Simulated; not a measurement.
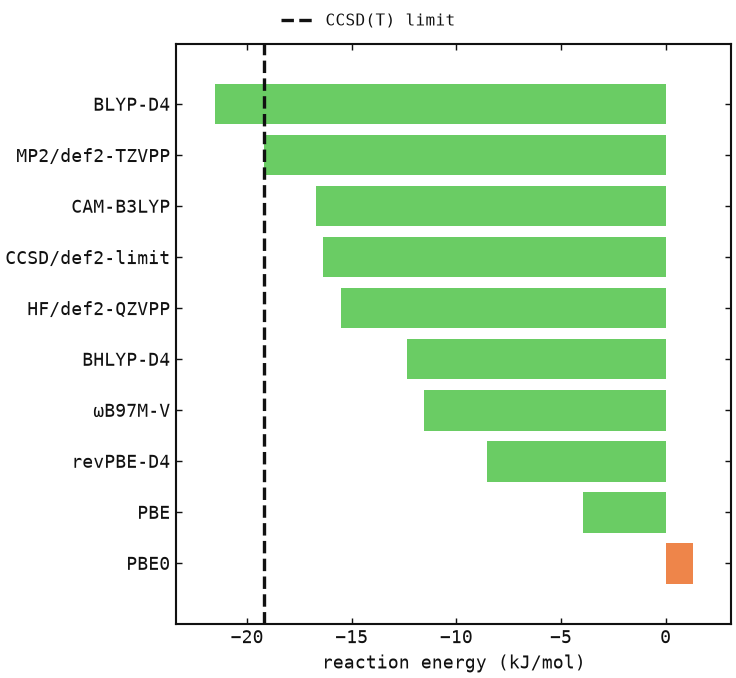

Electronic reaction energy of InSiNH₆ (N[SiH2][InH2]) + C₂H₆O (CCO) → C₂H₇InO (CC[O][InH2]) + SiNH₅ (N[SiH3]) (SMILES in brackets) at several levels (functionals in def2-TZVPP unless a basis is named), isolated molecules at PBE0-D4 triple-zeta geometries, minima by their frequencies, no zero-point or thermal terms. The line is frozen-core CCSD(T) at the basis limit (MP2 extrapolated from triple and quadruple zeta, plus CCSD(T) less MP2 in a smaller set). No dispersion term is added to CAM-B3LYP, PBE and PBE0. The distance of MP2/def2-TZVPP to the limit includes basis error. Core potentials past Kr.

> What do zero-point energy and temperature add?

Zero-point change −7.4 kJ/mol; at 298.15 K and 1 bar the CCSD(T) limit plus thermal terms gives an enthalpy of reaction of −27.3 and a free energy of −26.4 kJ/mol (harmonic PBE0-D4 modes, ideal gas).

> Which level comes closest to the line (CCSD(T) limit), and which misses most?

Closest MP2/def2-TZVPP (−19.2 kJ/mol), against −19.2 kJ/mol; farthest PBE0 (1.3 kJ/mol).

Known limits of this run: outer-core shells are correlated without core-valence functions, which makes the correlated values less sure; spin-orbit coupling is left out, and with In it can shift these values; one conformer of each flexible molecule.
